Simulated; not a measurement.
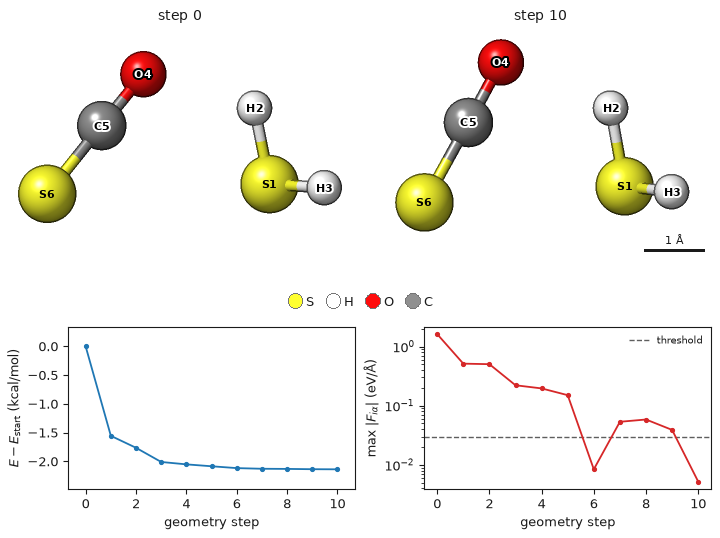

First and last geometry of a relaxation of CH2OS2 (coarse preliminary run), with the history of the run. The picture is a ball-and-stick view, seen from a free direction.

Method: RKS PBE-D4/def2-SVP.

The input:
```yaml
crystal:
  periodic: [false, false, false]
  atoms:
    - {symbol: S, position_ang: [-0.667400, -0.574200, -1.804600]}
    - {symbol: H, position_ang: [-0.321300, 0.671600, -1.501000]}
    - {symbol: H, position_ang: [0.575000, -0.900300, -2.150200]}
    - {symbol: O, position_ang: [0.392000, 1.173000, 0.946700]}
    - {symbol: C, position_ang: [0.151800, 0.359700, 1.730800]}
    - {symbol: S, position_ang: [-0.130100, -0.729700, 2.778400]}
basis:
  gaussian: {orbitals: def2-SVP}
hamiltonian: {xc: pbe, dispersion: d4}
relax: {f_tol: 0.03, max_steps: 250}
```

Launched with:
```bash
dft run in.yaml --threads 4 --pin off --events-out ev --progress --plain --max-ram 9574MiB
```

Question: Read the history and describe the run.

Answer: It converged. S6 moves most after the best rigid fit: 0.36 Å. By element the largest moves are S 0.36 Å, H 0.27 Å, O 0.21 Å, C 0.13 Å. Some distances before and after: C5–S6 1.537 → 1.572 Å, S1–H2 1.328 → 1.361 Å, O4–C5 1.155 → 1.175 Å. Over 10 geometry steps the energy falls by 2.14 kcal/mol. The largest force component goes from 1.6 to 0.0052 eV/Å. The forces were under the threshold at step 6 (counted from 0), but the run went on from there.

```tsv
step	E − E(0), kcal/mol	largest force component, eV/Å
0	0.00	1.6202
1	-1.55	0.5133
2	-1.76	0.5029
3	-2.01	0.2214
4	-2.05	0.1958
5	-2.08	0.1505
6	-2.12	0.0084
7	-2.13	0.0534
8	-2.13	0.0584
9	-2.13	0.0389
10	-2.14	0.0052
```

Limits of the set-up: the start holds two separate molecules, 2.6 Å apart at their closest, whose relative position is a soft coordinate.

Run time: the run behind this (6 atoms in its input) took 6 s of wall time on 4 threads of Arm Neoverse V1. The host was shared, and the program was a development build.
